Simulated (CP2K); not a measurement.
# AM1 run of C2H5GeN (SMILES C1=[N][GeH2][CH2]1)

Aim: the energy change on altering one bond length of C2H5GeN at AM1, from 2 runs. 

The results are computed with CP2K 2026.2.

9 further runs of the same task are left out: 5 that didn't finish, 4 set aside as unsound or not needed.

**1. The molecule**

C2H5GeN has 9 atoms, charge 0, and is taken as a singlet. SMILES: `C1=[N][GeH2][CH2]1`. Geometry: relaxed at PBE0-D4/def2-TZVP.

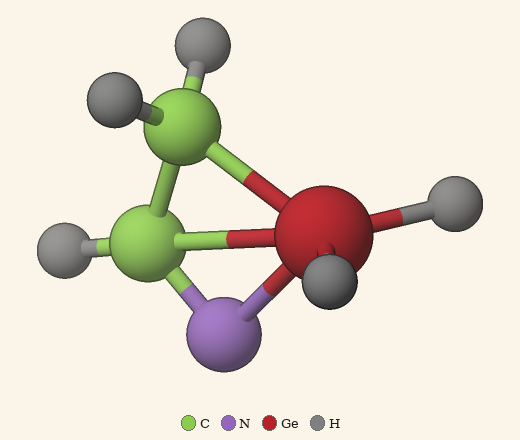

Viewed from a chosen angle; carbon green, nitrogen purple, germanium red, hydrogen grey.

**2. A single-point energy at AM1**

The input, molecule.xyz:

```xyz
9

C     -0.186800    -0.549700    -1.075100
N      1.035900    -0.182500    -1.141500
Ge     0.903900     0.560600     0.613000
C     -0.885400    -0.197100     0.218500
H     -0.675600    -1.079500    -1.903400
H      1.056500     2.089100     0.684100
H      1.776000    -0.127000     1.676700
H     -1.720500     0.497400     0.107000
H     -1.215600    -1.057700     0.803700
```

The input, job.inp:

```
&GLOBAL
    PROJECT_NAME job
    RUN_TYPE ENERGY
    PRINT_LEVEL MEDIUM
&END GLOBAL
&FORCE_EVAL
    METHOD Quickstep
    &DFT
        CHARGE 0
        MULTIPLICITY 1
        # Quickstep
        &QS
            METHOD AM1
            EPS_DEFAULT 1.0E-10
            &SE
                &COULOMB
                    CUTOFF [angstrom] 50
                    RC_RANGE [angstrom] 0
                &END COULOMB
                &EXCHANGE
                    CUTOFF [angstrom] 50
                    RC_RANGE [angstrom] 0
                &END EXCHANGE
            &END SE
        &END QS
        &POISSON
            PERIODIC NONE
            POISSON_SOLVER ANALYTIC
        &END POISSON
        &SCF
            SCF_GUESS ATOMIC
            EPS_SCF 1.0E-07
            MAX_SCF 150
            ADDED_MOS 2
            &DIAGONALIZATION
                ALGORITHM STANDARD
            &END DIAGONALIZATION
            &MIXING
                METHOD DIRECT_P_MIXING
                ALPHA 0.4
            &END MIXING
        &END SCF
        # extra output
        &PRINT
            &MOMENTS
                PERIODIC F
                REFERENCE COM
                MAX_MOMENT 1
            &END MOMENTS
            &MO ON
                ENERGIES T
                OCCUPATION_NUMBERS T
                NDIGITS 6
                &EACH
                    QS_SCF 0
                &END EACH
                ADD_LAST NUMERIC
            &END MO
            &HIRSHFELD OFF
            &END HIRSHFELD
        &END PRINT
    &END DFT
    &SUBSYS
        # vacuum box
        &CELL
            ABC [angstrom] 19.5 19.2 19.6
            PERIODIC NONE
        &END CELL
        &TOPOLOGY
            COORD_FILE_NAME molecule.xyz
            COORD_FILE_FORMAT XYZ
            &CENTER_COORDINATES
            &END CENTER_COORDINATES
        &END TOPOLOGY
    &END SUBSYS
&END FORCE_EVAL
```

Run with:

```console
OMP_NUM_THREADS=1 cp2k.psmp job.inp > job.out
```

Log:

```text
CP2K| version string:                                       CP2K version 2026.2
[...]
 GLOBAL| Method name                                                        CP2K
[...]
 GLOBAL| Run type                                                         ENERGY
[...]
                             - Atoms:                                          9
[...]
                             - Spherical basis functions:                     21
[...]
 Number of electrons:                                                         22
[...]
     1 P_Mix/Diag. 0.40E+00    0.0     0.79443391       -16.7432356486 -1.67E+01
[...]
    22 DIIS/Diag.  0.59E-07    0.0     0.00000008       -22.5049656413 -7.11E-15
  *** SCF run converged in    22 steps ***
  Core-core repulsion energy [eV]:                           1271.07912123337201
  Core Hamiltonian energy [eV]:                              -947.49207294245582
  Two-electron integral energy [eV]:                        -1871.95661407243483
  Electronic energy [eV]:                                   -1883.47037997867346
  Total energy [eV]:                                         -612.39125874530134
  Atomic reference energy [eV]:                               614.62894168578100
  Heat of formation [kcal/mol]:                                51.60219856998746
[...]
 SE_DIPOLE| Moment [Debye]          1.59029705      -0.11038280      -1.39902308
 SE_DIPOLE| Derivative [a.u.]       0.00000000       0.00000000       0.00000000
 ENERGY| Total FORCE_EVAL ( QS ) energy [hartree]            -22.504965641346907
[...]
```

It took 0.22 s on 1 thread of Arm Neoverse V2, shared host.

**3. The distorted shape, same level**

The input, molecule.xyz:

```xyz
9

C      0.057617    -0.284782    -0.660921
N      1.280317     0.082418    -0.727321
Ge     1.148317     0.825518     1.027179
C     -0.640983     0.067818     0.632679
H     -0.675600    -1.079500    -1.903400
H      1.300917     2.354018     1.098279
H      2.020417     0.137918     2.090879
H     -1.476083     0.762318     0.521179
H     -0.971183    -0.792782     1.217879
```

The input, mol.inp:

```
&GLOBAL
   PROJECT mol
   RUN_TYPE ENERGY
   PRINT_LEVEL MEDIUM
&END GLOBAL

&FORCE_EVAL
   METHOD QUICKSTEP
   &DFT
      ! Quickstep
      &QS
         METHOD AM1
         EPS_DEFAULT 1.0E-10
         &SE
            &COULOMB
               CUTOFF [angstrom] 50
               RC_RANGE [angstrom] 0
            &END COULOMB
            &EXCHANGE
               CUTOFF [angstrom] 50
               RC_RANGE [angstrom] 0
            &END EXCHANGE
         &END SE
      &END QS
      &POISSON
         PERIODIC NONE
         POISSON_SOLVER ANALYTIC
      &END POISSON
      &SCF
         SCF_GUESS ATOMIC
         EPS_SCF 1.0E-07
         MAX_SCF 150
         ADDED_MOS 2
         &DIAGONALIZATION
            ALGORITHM STANDARD
         &END DIAGONALIZATION
         &MIXING
            METHOD DIRECT_P_MIXING
            ALPHA 0.4
         &END MIXING
      &END SCF
      &PRINT
         &MOMENTS
            PERIODIC F
            REFERENCE COM
            MAX_MOMENT 1
         &END MOMENTS
         &MO ON
            ENERGIES T
            OCCUPATION_NUMBERS T
            NDIGITS 6
            &EACH
               QS_SCF 0
            &END EACH
            ADD_LAST NUMERIC
         &END MO
         &HIRSHFELD OFF
         &END HIRSHFELD
      &END PRINT
   &END DFT
   ! structure
   &SUBSYS
      ! box in angstrom
      &CELL
         ABC 19.5 19.4 20
         PERIODIC NONE
      &END CELL
      &TOPOLOGY
         COORD_FILE_NAME molecule.xyz
         COORD_FILE_FORMAT XYZ
         &CENTER_COORDINATES
         &END CENTER_COORDINATES
      &END TOPOLOGY
   &END SUBSYS
&END FORCE_EVAL
```

Run with:

```console
OMP_NUM_THREADS=1 cp2k.psmp -i mol.inp -o mol.out
```

Log:

```text
CP2K| version string:                                       CP2K version 2026.2
[...]
 GLOBAL| Method name                                                        CP2K
[...]
 GLOBAL| Run type                                                         ENERGY
[...]
                             - Atoms:                                          9
[...]
                             - Spherical basis functions:                     21
[...]
 Number of electrons:                                                         22
[...]
     1 P_Mix/Diag. 0.40E+00    0.0     0.79466400       -16.8688916108 -1.69E+01
[...]
    22 DIIS/Diag.  0.59E-07    0.0     0.00000007       -22.4170893258 -9.24E-14
  *** SCF run converged in    22 steps ***
  Core-core repulsion energy [eV]:                           1248.38394803787014
  Core Hamiltonian energy [eV]:                              -944.03829144258179
  Two-electron integral energy [eV]:                        -1828.69135837529393
  Electronic energy [eV]:                                   -1858.38397063022876
  Total energy [eV]:                                         -610.00002259235873
  Atomic reference energy [eV]:                               614.62894168578100
  Heat of formation [kcal/mol]:                               106.74541862127408
[...]
 SE_DIPOLE| Moment [Debye]          1.92159774       0.13437979      -1.09281316
 SE_DIPOLE| Derivative [a.u.]       0.00000000       0.00000000       0.00000000
 ENERGY| Total FORCE_EVAL ( QS ) energy [hartree]            -22.417089325847925
[...]
```

It took 0.22 s on 1 thread of Arm Neoverse V2, shared host.

**4. Summary of results**

At AM1:

| quantity | value |
| --- | --- |
| first shape: total energy | -22.50497 Eh |
| first shape: dipole moment | 2.12 D |
| first shape: HOMO energy | -10.17 eV |
| first shape: LUMO energy | 0.10 eV |
| first shape: HOMO–LUMO gap | 10.27 eV |
| first shape: heat of formation | 51.6 kcal/mol |
| distorted shape: total energy | -22.41709 Eh |
| distorted shape: dipole moment | 2.21 D |
| distorted shape: HOMO energy | -9.67 eV |
| distorted shape: LUMO energy | 0.10 eV |
| distorted shape: HOMO–LUMO gap | 9.77 eV |
| distorted shape: heat of formation | 106.7 kcal/mol |
| energy change with the C1–H5 bond stretched from 1.098 to 1.647 Å | 2.391 eV |

In words: One bond (distorted shape) is far stretched, which a spin-restricted single reference describes badly. With the C1–H5 bond stretched from 1.098 to 1.647 Å the energy rises by 2.39 eV (231 kJ/mol). The first shape isn't relaxed at this level, so the change isn't measured from a minimum. A restricted reference can't describe the breaking bond well at this length.
